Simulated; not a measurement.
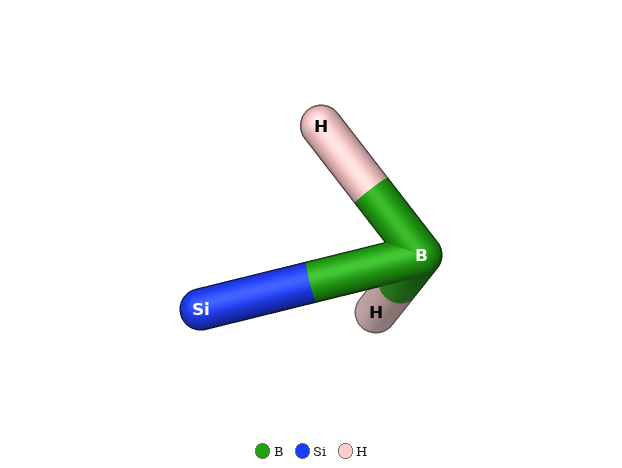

State: neutral, doublet. Computed geometry: PBE0-D4/def2-TZVP optimisation. No frequency run is at hand to confirm it as a minimum. Level of theory: UKS PBE0-D4/def2-TZVP.

Computed properties:

The species is BH₂Si.
- dipole moment: 1.20 D
- ⟨S²⟩ of the determinant: 0.768

Timing: the PBE0-D4/def2-TZVP run behind this (4 atoms in its input) took 7.5 s of wall time on 2 threads of Arm Neoverse V1. The host was shared, and the program was a development build.
